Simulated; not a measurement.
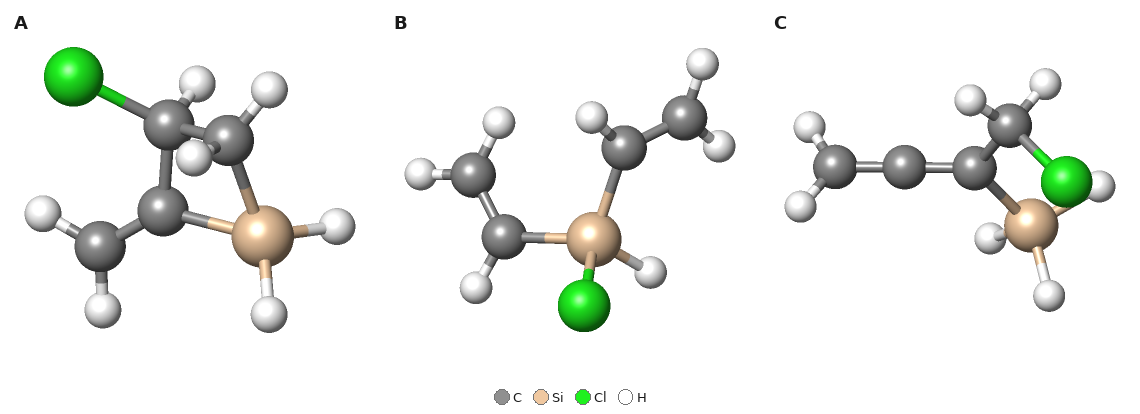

The picture comes from a calculation with the program.

```xyz
13
charge 0, multiplicity 1
C     1.4406   -1.8298   -0.1537
C     0.3287   -1.2706    0.3163
Si   -0.7483   -0.1999   -0.7405
Cl   -2.6628   -0.9773   -0.7976
C    -0.8652    1.5275   -0.0816
C    -0.0687    1.9820    0.8820
H     1.7581   -1.6895   -1.1835
H     2.0816   -2.4544    0.4623
H     0.0502   -1.4496    1.3533
H    -0.2370   -0.2255   -2.1342
H    -1.6111    2.1988   -0.5035
H     0.6914    1.3543    1.3389
H    -0.1371    2.9995    1.2566
```

> Which panel shows the molecule in this file?

B. The file holds C4H7ClSi, `C=C[SiH](Cl)C=C`.

Timing: 3 timed runs behind this (inputs of 13 atoms) needed 6 to 38 s of wall time each, on 2 threads of AMD EPYC 7R13, plus one NVIDIA H100 GPU for 2 of the runs. The hosts and some GPUs were shared, and the program was a development build.
